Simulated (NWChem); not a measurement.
# WN2H2Cl2: energy and gradient calculation

WN2H2Cl2, SMILES [NH]=[W](=[NH])([Cl])[Cl], computed with PBE0/def2-SVP, RKS, core potentials def2-SVP (NWChem 7.3.0).

The geometry comes from this level: PBE0-D4/def2-TZVP.

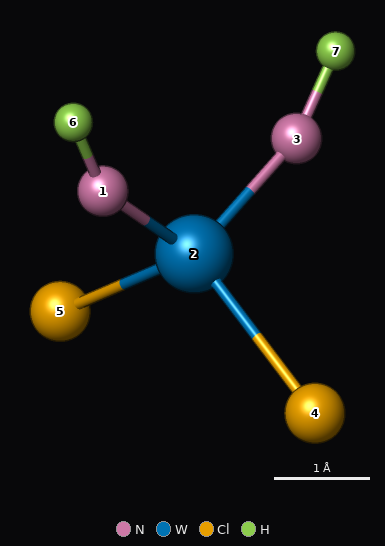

The input geometry (ball-and-stick view, seen at a tilt; atoms are numbered from 1 in the order of the input). Sticks mark near contacts.

The input:
```
start cl2h2n2w
memory stack 880 mb heap 220 mb global 1100 mb

geometry units au noautosym nocenter noautoz
 N  -1.67807680 -2.19907429 -0.78159073
 W   0.87040785 -0.22185385 -0.16799665
 N  -0.18594905  2.61500301  1.10322211
 Cl  3.34613805 -2.14370532  2.78110994
 Cl  2.79018062  0.65138860 -3.91910301
 H  -3.52358333 -2.67509630 -0.82713312
 H  -1.50327713  3.84464780  1.72531995
end

basis spherical bse
 * library def2-SVP
end

ecp bse
 W library def2-SVP
end

dft
 xc pbe0
 grid fine
 convergence energy 1e-08
 maxiter 100
 mulliken
 print low
end

task dft gradient
```

Launched with:
```bash
nwchem cl2h2n2w.nw > cl2h2n2w.out
```

What the program printed:
```
Northwest Computational Chemistry Package (NWChem) 7.3.0
             --------------------------------------------------------

           Job information
           ---------------

    nwchem branch   = 7.3.0
    use scalapack   = T
    input           = cl2h2n2w.nw
    prefix          = cl2h2n2w.
    data base       = ./cl2h2n2w.db
    status          = startup
    nproc           =        1

           Memory information
           ------------------

    heap     =     28835840 doubles =      220.0 Mbytes
    stack    =    115343357 doubles =      880.0 Mbytes
    global   =    144179200 doubles =     1100.0 Mbytes (distinct from heap & stack)
    total    =    288358397 doubles =     2200.0 Mbytes
    verify   = yes
    hardfail = no

           Directory information
           ---------------------

  0 permanent = .
  0 scratch   = .

                                NWChem Input Module
                                -------------------

                             Geometry "geometry" -> ""
                             -------------------------

 Output coordinates in a.u. (scale by  1.000000000 to convert to a.u.)

  No.       Tag          Charge          X              Y              Z
 ---- ---------------- ---------- -------------- -------------- --------------
    1 N                    7.0000    -1.67807680    -2.19907429    -0.78159073
    2 W                   74.0000     0.87040785    -0.22185385    -0.16799665
    3 N                    7.0000    -0.18594905     2.61500301     1.10322211
    4 Cl                  17.0000     3.34613805    -2.14370532     2.78110994
    5 Cl                  17.0000     2.79018062     0.65138860    -3.91910301
    6 H                    1.0000    -3.52358333    -2.67509630    -0.82713312
    7 H                    1.0000    -1.50327713     3.84464780     1.72531995

      Atomic Mass
      -----------

      N                 14.003070
      W                183.951000
      Cl                34.968850
      H                  1.007825

 Effective nuclear repulsion energy (a.u.)    1073.7898571578

            Nuclear Dipole moment (a.u.)
            ----------------------------
        X                 Y               Z
 ---------------- ---------------- ----------------
   150.6525568800   -37.7055166000   -28.6280278000

            XYZ format geometry
            -------------------
     7
 geometry
 N                    -0.88800006    -1.16370008    -0.41360003
 W                     0.46060003    -0.11740001    -0.08890001
 N                    -0.09840001     1.38380010     0.58380004
 Cl                    1.77070013    -1.13440008     1.47170011
 Cl                    1.47650010     0.34470003    -2.07390015
 H                    -1.86460013    -1.41560010    -0.43770003
 H                    -0.79550006     2.03450015     0.91300006

 ==============================================================================
                                internuclear distances
 ------------------------------------------------------------------------------
       center one      |      center two      | atomic units |       a.u.
 ------------------------------------------------------------------------------
    2 W                |   1 N                |     3.28339  |     3.28339
    3 N                |   2 W                |     3.28324  |     3.28324
    4 Cl               |   2 W                |     4.30348  |     4.30348
    5 Cl               |   2 W                |     4.30336  |     4.30336
    6 H                |   1 N                |     1.90645  |     1.90645
    7 H                |   3 N                |     1.90641  |     1.90641
 ------------------------------------------------------------------------------
                         number of included internuclear distances:          6
 ==============================================================================

 ==============================================================================
                                 internuclear angles
 ------------------------------------------------------------------------------
        center 1       |       center 2       |       center 3       |  degrees
 ------------------------------------------------------------------------------
    2 W                |   1 N                |   6 H                |   154.98
    1 N                |   2 W                |   3 N                |   110.06
    1 N                |   2 W                |   4 Cl               |   107.80
    1 N                |   2 W                |   5 Cl               |   107.79
    3 N                |   2 W                |   4 Cl               |   107.80
    3 N                |   2 W                |   5 Cl               |   107.80
    4 Cl               |   2 W                |   5 Cl               |   115.55
    2 W                |   3 N                |   7 H                |   154.96
 ------------------------------------------------------------------------------
                            number of included internuclear angles:          8
 ==============================================================================

 Summary of "ao basis" -> "" (spherical)
 ------------------------------------------------------------------------------
       Tag                 Description            Shells   Functions and Types
 ---------------- ------------------------------  ------  ---------------------
 *                          def2-SVP                  on all atoms

                 ECP       "ecp basis" -> "" (cartesian)
                -----
  [basis functions not shown]

                                 NWChem DFT Module
                                 -----------------

                      Basis "ao basis" -> "ao basis" (spherical)
                      -----
  [basis functions not shown]

 Summary of "ao basis" -> "ao basis" (spherical)
 ------------------------------------------------------------------------------
       Tag                 Description            Shells   Functions and Types
 ---------------- ------------------------------  ------  ---------------------
 N                          def2-SVP                 6       14   3s2p1d
 W                          def2-SVP                12       32   6s3p2d1f
 Cl                         def2-SVP                 8       18   4s3p1d
 H                          def2-SVP                 3        5   2s1p

  Caching 1-el integrals
   Time after variat. SCF:      0.5

     ---------------------------------------------
      Total Density - Mulliken Population Analysis
     ---------------------------------------------

    Atom       Charge   Shell Charges
 -----------   ------   -------------------------------------------------------
    1 N    7     8.01   1.99  1.09  0.57  2.64  1.71  0.01
    2 W   14    11.53   0.04 -0.35  1.80  0.53  0.43  0.06  5.48  0.58  0.17  2.20  0.45  0.13
    3 N    7     8.01   1.99  1.09  0.57  2.64  1.71  0.01
    4 Cl  17    17.46   2.00  1.99  1.22  0.73  5.94  2.17  3.39  0.01
    5 Cl  17    17.46   2.00  1.99  1.22  0.73  5.94  2.17  3.39  0.01
    6 H    1     0.76   0.60  0.12  0.04
    7 H    1     0.76   0.60  0.12  0.04
   Time prior to 1st pass:      0.5

           Memory utilization after 1st SCF pass:
           Heap Space remaining (MW):        0.00                  96
          Stack Space remaining (MW):      115.34           115342612

   convergence    iter        energy       DeltaE   RMS-Dens  Diis-err    time
 ---------------- ----- ----------------- --------- --------- ---------  ------
 d= 0,ls=0.0,diis     1  -1097.1908974834 -1.42D+03  4.01D-02  2.92D+00     2.4
 d= 0,ls=0.0,diis     2  -1093.4737691003  3.72D+00  3.20D-02  3.35D+01     4.2
 d= 0,ls=0.0,diis     3  -1097.5293297662 -4.06D+00  5.06D-03  9.54D-02     6.0
 d= 0,ls=0.0,diis     4  -1097.5288603699  4.69D-04  2.46D-03  1.09D-01     7.7
 d= 0,ls=0.0,diis     5  -1097.5440585252 -1.52D-02  2.73D-04  1.19D-03     9.5
  Resetting Diis
 d= 0,ls=0.0,diis     6  -1097.5442137524 -1.55D-04  4.88D-05  5.44D-05    11.3
 d= 0,ls=0.0,diis     7  -1097.5442199549 -6.20D-06  2.99D-05  2.72D-06    13.2
 d= 0,ls=0.0,diis     8  -1097.5442185012  1.45D-06  2.23D-05  1.53D-05    15.0
 d= 0,ls=0.0,diis     9  -1097.5442202536 -1.75D-06  3.69D-06  3.85D-07    16.9
 d= 0,ls=0.0,diis    10  -1097.5442202931 -3.95D-08  1.46D-06  4.46D-08    18.7
 d= 0,ls=0.0,diis    11  -1097.5442202971 -3.98D-09  6.66D-07  9.65D-09    20.6

         Total DFT energy =    -1097.544220297106
      One electron energy =    -2171.413356488115
           Coulomb energy =      831.777252991574
    Exchange-Corr. energy =      -78.173155713448
 Nuclear repulsion energy =      320.265038912883

 Numeric. integr. density =       64.000000555247

     Total iterative time =     20.1s

     ---------------------------------------------
      Total Density - Mulliken Population Analysis
     ---------------------------------------------

    Atom       Charge   Shell Charges
 -----------   ------   -------------------------------------------------------
    1 N    7     7.36   1.99  1.02  0.60  2.33  1.41  0.01
    2 W   14    13.12   0.04 -0.36  1.88  0.47  0.49 -0.03  5.58  0.53  0.24  3.51  0.59  0.16
    3 N    7     7.36   1.99  1.02  0.60  2.33  1.41  0.01
    4 Cl  17    17.25   2.00  1.99  1.26  0.71  5.93  2.14  3.20  0.02
    5 Cl  17    17.25   2.00  1.99  1.26  0.71  5.93  2.14  3.20  0.02
    6 H    1     0.84   0.70  0.09  0.05
    7 H    1     0.84   0.70  0.09  0.05

     -------------------------------------------
      Total Density - Lowdin Population Analysis
     -------------------------------------------

    Atom       Charge   Shell Charges
 -----------   ------   -------------------------------------------------------
    1 N    7     7.09   1.97  0.79  0.50  2.16  1.64  0.03
    2 W   14    14.22   0.00  0.04  1.09  0.79  0.39  0.17  4.95  1.30  0.55  3.22  1.44  0.29
    3 N    7     7.09   1.97  0.79  0.50  2.16  1.64  0.03
    4 Cl  17    16.89   2.00  1.96  1.02  0.75  5.82  2.26  3.06  0.02
    5 Cl  17    16.89   2.00  1.96  1.02  0.75  5.82  2.26  3.06  0.02
    6 H    1     0.91   0.58  0.20  0.13
    7 H    1     0.91   0.58  0.20  0.13

                         DFT ENERGY GRADIENTS

    atom               coordinates                        gradient
                 x          y          z           x          y          z
   1 N      -1.678077  -2.199074  -0.781591   -0.004383  -0.002419  -0.000650
   2 W       0.870408  -0.221854  -0.167997    0.000352   0.000009  -0.000047
   3 N      -0.185949   2.615003   1.103222   -0.002361   0.003966   0.001858
   4 Cl      3.346138  -2.143705   2.781110   -0.002649   0.002614  -0.004581
   5 Cl      2.790181   0.651389  -3.919103   -0.001833  -0.001557   0.005414
   6 H      -3.523583  -2.675096  -0.827133    0.006518   0.002217   0.000385
   7 H      -1.503277   3.844648   1.725320    0.004355  -0.004829  -0.002378

 Task  times  cpu:       25.9s     wall:       25.9s
 Total times  cpu:       26.0s     wall:       26.0s
```

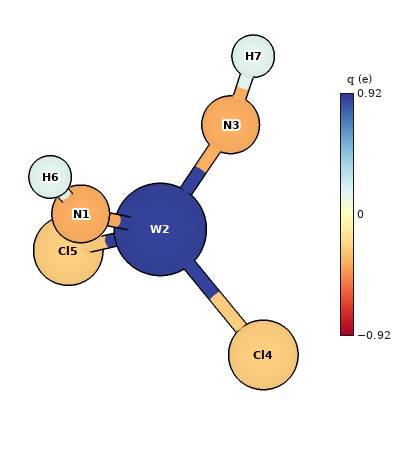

Mulliken charges, as the colour of each atom (ball-and-stick view, seen at a tilt; atoms are numbered from 1 in the order of the input). By element: N −0.36, W +0.88, Cl −0.25 and H +0.16 e.

Results in brief:

```json
{"quantity": "outcome", "value": "converged"}
{"quantity": "total energy", "value": "−1097.544220 hartree"}
{"quantity": "largest force", "value": "0.356 eV/Å"}
{"quantity": "hardware", "value": "1 thread of Intel Xeon (Granite Rapids), 16 GiB of memory available, shared host"}
{"quantity": "wall time", "value": "27 s"}
{"quantity": "peak memory", "value": "0.14 GiB"}
```
